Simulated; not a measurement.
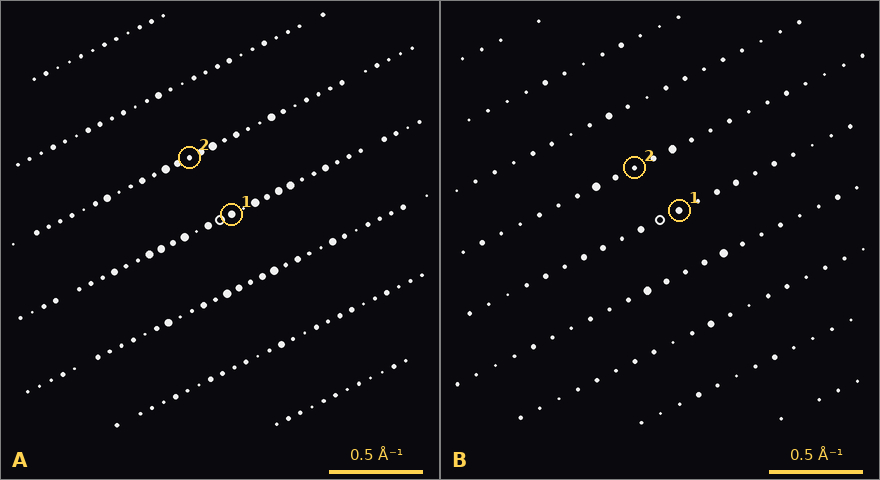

Kinematic electron diffraction patterns (200 kV, B = 0.5 Å², same scale) along [110] of the run's own cell, for the start and the end of one relaxation of SrWI with the program, DFT, PAW plane waves, pbe. k mesh 8×8×4. The start is a generated model structure, and the relaxation ends in the nearest stationary point of its symmetry, not necessarily the ground state. Spot 1 is 0 0 -1 and spot 2 is -1 1 0 in both.

Start structure:

```
CELL_PARAMETERS angstrom
4.52093 0.00000 0.00000
0.00000 4.52093 0.00000
0.00000 0.00000 8.73985
ATOMIC_POSITIONS crystal
Sr 0.00000 0.50000 0.20000
Sr 0.50000 0.00000 0.80000
W 0.00000 0.00000 0.00000
W 0.50000 0.50000 0.00000
I 0.00000 0.50000 0.70000
I 0.50000 0.00000 0.30000
```

Q: Which pattern belongs to the start structure, and which to the relaxed one?

A: B is the start: its cell gives d(1) = 8.740 Å, d(2) = 3.197 Å and an angle of 90.0°. A is the relaxed structure, with d(1) = 14.166 Å (+62.1 %), d(2) = 2.668 Å (-16.5 %) and 90.0°.

Q: Name reflections whose intensity changes strongly on relaxation.

A: 1 -1 -7 goes from 2.6 to 69 % of the strongest spot; 0 0 9 goes from 2 to 53 % of the strongest spot; 0 0 5 goes from 5.6 to 77 % of the strongest spot.

Q: What did the relaxation do to the structure and the energy?

A: The volume changed by +12.9 % to 33.62 Å³ an atom; with the mean shift removed, the atoms moved by up to 0.64 Å relative to the cell; the space group stayed P4/nmm (No. 129); the free energy fell by 1400 meV an atom. Relaxed cell: a = 3.774 Å, b = 3.774 Å, c = 14.166 Å, α = 90.00°, β = 90.00°, γ = 90.00°.

The run behind this (6 atoms in its input) took 5.2 min of wall time on 2 threads of Intel Xeon Platinum 8488C (Sapphire Rapids). Launch command: `dft run input.yaml --threads 2 --pin off --max-ram 3584MiB --backend cpu --events-out ev --progress --plain --runs-dir out`. The host was shared with other jobs. The program was a development build.
